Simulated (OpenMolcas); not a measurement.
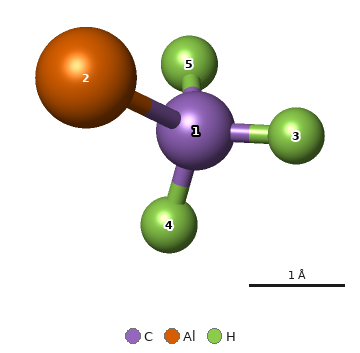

The input geometry (ball-and-stick view, seen at a tilt; atoms are numbered from 1 in the order of the input). Sticks mark near contacts.

Run report: CH3Al, excited-state calculation (part 1 of 2)

System: CH3Al, SMILES C[Al].
Method: CASPT2/ANO-L-VDZP (OpenMolcas 26.06).

Some settings of this run were made unusual or wrong on purpose. The geometry comes from this level: PBE0-D4/def2-TZVP.

### Input file
```
&GATEWAY
XBAS
C.ANO-L-VDZP
Al.ANO-L-VDZP
H.ANO-L-VDZP
End of Basis
ZMAT
C1
Al2 1 1.988132
H3 1 1.09803 2 111.78686
H4 1 1.098035 3 107.05989 2 -122.7344
H5 1 1.098033 3 107.06034 4 -114.53073
End of ZMAT
&SEWARD
&RASSCF
FileOrb
$CurrDir/step2.RasOrb
Spin
1
Nactel
2 0 0
Inactive
10
Ras2
2
CIRoot
3 3 1
OrbListing
Nothing
OrbAppear
Compact
&CASPT2
Multistate
all
IPEA
3
```

Command:
```bash
export MOLCAS_MEM=1860
pymolcas step15.input > step15.log
```

### Log
```
--- Start Module: gateway ---

                                              &GATEWAY

                       available to each process: 1.9 GB of memory, 1 thread

++    Symmetry information:
      ---------------------

                    Character Table for C1

                             E
                    a        1  x, y, xy, Rz, z, xz, Ry, yz, Rx, I
--

++    Basis set information:
      ----------------------

      Basis set label: C.ANO-L...3S2P1D.

      Electronic valence basis set:
      ------------------
      Associated Effective Charge   6.000000 au
      Associated Actual Charge      6.000000 au
      Nuclear Model: Point charge

      Shell  nPrim  nBasis  Cartesian Spherical Contaminant
         s      14       3        X
         p       9       2        X
         d       4       1                 X

      Basis set label: AL.ANO-L...4S3P1D.

      Electronic valence basis set:
      ------------------
      Associated Effective Charge  13.000000 au
      Associated Actual Charge     13.000000 au
      Nuclear Model: Point charge

      Shell  nPrim  nBasis  Cartesian Spherical Contaminant
         s      17       4        X
         p      12       3        X
         d       5       1                 X

      Basis set label: H.ANO-L...2S1P.

      Electronic valence basis set:
      ------------------
      Associated Effective Charge   1.000000 au
      Associated Actual Charge      1.000000 au
      Nuclear Model: Point charge

      Shell  nPrim  nBasis  Cartesian Spherical Contaminant
         s       8       2        X
         p       4       1        X
--

++    Molecular structure info:
      -------------------------

                    ************************************************
                    **** Cartesian Coordinates / bohr, angstrom ****
                    ************************************************

     Center  Label                x              y              z                     x              y              z
        1      C1               0.000000       0.000000       0.000000              0.000000       0.000000       0.000000
        2      AL2              0.000000       0.000000       3.757025              0.000000       0.000000       1.988132
        3      H3               1.926762       0.000000      -0.770137              1.019599       0.000000      -0.407539
        4      H4              -0.963385      -1.668647      -0.770111             -0.509801      -0.883010      -0.407525
        5      H5              -0.963402       1.668631      -0.770114             -0.509810       0.883002      -0.407527

                    ***************************************
                    *    InterNuclear Distances / bohr    *
                    ***************************************

               1 C1            2 AL2           3 H3            4 H4            5 H5
    1 C1       0.000000
    2 AL2      3.757025        0.000000
    3 H3       2.074976        4.920123        0.000000
    4 H4       2.074985        4.920107        3.337265        0.000000
    5 H5       2.074982        4.920108        3.337271        3.337278        0.000000

                    *******************************************
                    *    InterNuclear Distances / angstrom    *
                    *******************************************

               1 C1            2 AL2           3 H3            4 H4            5 H5
    1 C1       0.000000
    2 AL2      1.988132        0.000000
    3 H3       1.098030        2.603617        0.000000
    4 H4       1.098035        2.603609        1.766004        0.000000
    5 H5       1.098033        2.603609        1.766008        1.766012        0.000000

                    **************************************
                    *    Valence Bond Angles / degree    *
                    **************************************
                          Atom centers                 Phi
                      3 H3       1 C1       4 H4       107.06
                      3 H3       1 C1       5 H5       107.06
                      4 H4       1 C1       5 H5       107.06
--

            Nuclear Potential Energy             38.26147140 au

--- Stop Module: gateway /rc=_RC_ALL_IS_WELL_ ---

--- Start Module: seward ---

                                              &SEWARD

                       available to each process: 1.9 GB of memory, 1 thread

               SEWARD will generate:
                  Multipole Moment integrals up to order  2
                  Kinetic Energy integrals
                  Nuclear Attraction integrals (point charge)
                  One-Electron Hamiltonian integrals
                  Velocity integrals
                  Orbital angular momentum around ( -0.0000  -0.0000   2.3579 )
                  Velocity quadrupole around ( -0.0000  -0.0000   2.3579 )
                  Two-Electron Repulsion integrals

                   Integrals are discarded if absolute value <: 1.00E-14
                   Integral cutoff threshold is set to       <: 1.00E-16

            Nuclear Potential Energy             38.26147140 au

      Basis set specifications :
      Symmetry species         a
      Basis functions           47

--- Stop Module: seward /rc=_RC_ALL_IS_WELL_ ---
--- Module seward spent 3 seconds ---

--- Start Module: rasscf ---

                                              &RASSCF

                       available to each process: 1.9 GB of memory, 1 thread

      Header of the ONEINT file:
      --------------------------

      OrdInt status: non-squared

      Cartesian coordinates in angstrom:
      -----------------------------------------------------
      No.  Label        X            Y            Z
      -----------------------------------------------------
       1   C1         0.00000000   0.00000000   0.00000000
       2   AL2        0.00000000   0.00000000   1.98813200
       3   H3         1.01959878   0.00000000  -0.40753920
       4   H4        -0.50980136  -0.88301001  -0.40752516
       5   H5        -0.50981027   0.88300162  -0.40752681
      -----------------------------------------------------
      Nuclear repulsion energy =   38.26147140

++    Wave function specifications:
      -----------------------------

      Number of closed shell electrons          20
      Number of electrons in active shells       2
      Max number of holes in RAS1 space          0
      Max nr of electrons in RAS3 space          0
      Number of inactive orbitals               10
      Number of active orbitals                  2
      Number of secondary orbitals              35
      Spin quantum number                      0.0
      State symmetry                             1
--

++    Orbital specifications:
      -----------------------

      Symmetry species                           1
                                                 a
      Frozen orbitals                            0
      Inactive orbitals                         10
      Active orbitals                            2
      RAS1 orbitals                              0
      RAS2 orbitals                              2
      RAS3 orbitals                              0
      Secondary orbitals                        35
      Deleted orbitals                           0
      Number of basis functions                 47
--

++    CI expansion specifications:
      ----------------------------

      Number of CSFs                             3
      Number of spin combinations                3
      Number of determinants                     4
      Number of root(s) required                 3
      Root chosen for geometry opt.              3
      CI roots used                              1     2     3
      weights                                0.333 0.333 0.333
      highest root included in the CI            3
      max. size of the explicit Hamiltonian      3
--

++    Optimization specifications:
      ----------------------------

      RASSCF algorithm: Conventional
      Maximum number of macro iterations       200
      Maximum number of SX iterations          100
      Threshold for RASSCF energy            1.000E-08
      Threshold for max MO rotation          1.000E-01
      Threshold for max BLB element          1.000E-04
      Level shift parameter                  5.000E-01
      Make Quasi-Newton update
--

      The MO-coefficients are taken from the file:
      step2.RasOrb
      Title: RASSCF average (pseudo-natural) orbitals

      Total molecular charge    0.00

      ************************************************************************************************************************
      *                                            Wave function control section                                             *
      ************************************************************************************************************************

                                         RASSCF iterations: Energy and convergence statistics
                                         ----------------------------------------------------

          iter iter root      energy       change     param      element    value   shift minimum  type update hh:mm:ss
 Nr of preliminary CI iterations:   1
        1   1    3    0  -281.39097734    0.00E+00  -1.88E-05   11  14 1 -1.06E-05   0.36   0.00    SX    NO    0:00:00
        2   1    3    0  -281.39097734   -1.27E-09  -1.53E-05   11  14 1 -8.67E-06   0.36   0.00    SX    NO    0:00:00
        3   1    3    0  -281.39097734   -5.65E-10  -1.26E-05   11  14 1 -7.16E-06   0.36   0.00    SX    NO    0:00:00
        4   1    3    0  -281.39097734   -3.23E-10  -1.05E-05   11  14 1 -5.97E-06   0.36   0.00    SX    NO    0:00:00
      Convergence after  4 iterations
        5   1    3    0  -281.39097734   -2.09E-10  -1.05E-05   11  14 1 -5.00E-06   0.36   0.00    SX    NO    0:00:00

      ************************************************************************************************************************
                                                      Wave function printout:
                       occupation of active orbitals, and spin coupling of open shells (u,d: Spin up or down)
      ************************************************************************************************************************

      Note: transformation to natural orbitals
      has been made, which may change the order of the CSFs.

      printout of CI-coefficients larger than  0.05 for root  1
      energy=    -281.518949
      conf/sym  11     Coeff  Weight
             1  20  -0.86743 0.75244
             2  ud   0.49756 0.24756

      printout of CI-coefficients larger than  0.05 for root  2
      energy=    -281.391820
      conf/sym  11     Coeff  Weight
             1  20   0.44662 0.19947
             2  ud   0.77913 0.60705
             3  02  -0.43987 0.19348

      printout of CI-coefficients larger than  0.05 for root  3
      energy=    -281.262163
      conf/sym  11     Coeff  Weight
             1  20   0.21931 0.04810
             2  ud   0.38130 0.14539
             3  02   0.89806 0.80652

      Natural orbitals and occupation numbers for root  1
      sym 1:   1.968615   0.031385

      Natural orbitals and occupation numbers for root  2
      sym 1:   1.009546   0.990454

      Natural orbitals and occupation numbers for root  3
      sym 1:   0.031373   1.968627

      ************************************************************************************************************************
      *                                                    Final results                                                     *
      ************************************************************************************************************************

++    Final optimization conditions:
      ------------------------------

      Average CI energy                            -281.39097734
      RASSCF energy for state  3                   -281.26216275
      Super-CI energy                                -0.00000000
      RASSCF energy change                           -0.00000000
      Max change in MO coefficients              -9.043E-06
      Max non-diagonal density matrix element    -1.050E-05
      Maximum BLB matrix element                 -5.004E-06
      (orbital pair  11,  14 in symmetry   1)
      Norm of electronic gradient            8.540E-02
--

      Final state energy(ies):
      ------------------------

::    RASSCF root number  1 Total energy:   -281.51894920
::    RASSCF root number  2 Total energy:   -281.39182007
::    RASSCF root number  3 Total energy:   -281.26216275
      Von Neumann Entropy (Root   1) =  0.11652

      Mulliken population analysis for root number:  1
      -----------------------------------------------

++    Molecular charges:
      ------------------

      Mulliken charges per centre
      ---------------------------

                C1      AL2     H3      H4      H5
      Total    6.2439 12.8662  0.9643  0.9619  0.9637

      N-E     -0.2439  0.1338  0.0357  0.0381  0.0363

      Total electronic charge=   22.000000

      Total            charge=   -0.000000
--

      Expectation values of various properties for root number:  1
      -----------------------------------------------------------

++    Molecular properties:
      ---------------------

      Charge (e):
                      =   -0.0000
      Dipole Moment (debye):
      Origin of the operator (angstrom)=   -0.0000   -0.0000    1.2477
                   X= -6.2349E-04               Y= -1.8945E-02               Z= -1.5322E+00           Total=  1.5323E+00
      Quadrupole Moment (debye*angstrom):
      Origin of the operator (angstrom)=   -0.0000   -0.0000    1.2477
                  XX= -1.9212E+01              XY=  2.5333E-01              XZ=  6.4431E-03              YY= -1.8781E+01
                  YZ= -1.5599E-02              ZZ= -2.7561E+01
      In traceless form (debye*angstrom)
                  XX=  3.9588E+00              XY=  3.7999E-01              XZ=  9.6647E-03              YY=  4.6054E+00
                  YZ= -2.3399E-02              ZZ= -8.5641E+00
--

      LoProp population analysis for root number:  1
      -----------------------------------------------

++    LoProp analysis:
      ----------------

++    Static properties:
      ------------------

      LoProp Charges per center

                   C1       AL2      H3       H4       H5
      Nuclear      6.0000  13.0000   1.0000   1.0000   1.0000
      Electronic  -6.8342 -12.5862  -0.8619  -0.8568  -0.8609

      Total       -0.8342   0.4138   0.1381   0.1432   0.1391
--

      Natural Bond Order analysis for root number:  1

++    Natural Bond Order analysis
      ---------------------------
      Based on LoProp computed density
      -------------------------------------------------------------------------------------
      Atom A       Atom B       Bond Order
      -------------------------------------------------------------------------------------
      NBO located      0.997 non-bonded electrons on atom C1
      NBO located      0.998 non-bonded electrons on atom AL2
      NBO located      0.999 non-bonded electrons on atom AL2
      NBO located      1.000 non-bonded electrons on atom AL2
      NBO located      1.000 non-bonded electrons on atom AL2
      NBO located      1.000 non-bonded electrons on atom AL2
      The remaining    6.510 electrons are to be considered as diffuse
--

--

      Von Neumann Entropy (Root   2) =  0.99993

      Mulliken population analysis for root number:  2
      -----------------------------------------------

++    Molecular charges:
      ------------------

      Mulliken charges per centre
      ---------------------------

                C1      AL2     H3      H4      H5
      Total    6.1095 13.0506  0.9507  0.9402  0.9489

      N-E     -0.1095 -0.0506  0.0493  0.0598  0.0511

      Total electronic charge=   22.000000

      Total            charge=   -0.000000
--

      Expectation values of various properties for root number:  2
      -----------------------------------------------------------
```

The OpenMolcas run behind this (5 atoms in its input) took 6.6 s of wall time on one thread of Intel Xeon Platinum 8259CL (Skylake/Cascade Lake). The host was shared with other jobs, which can slow a run.
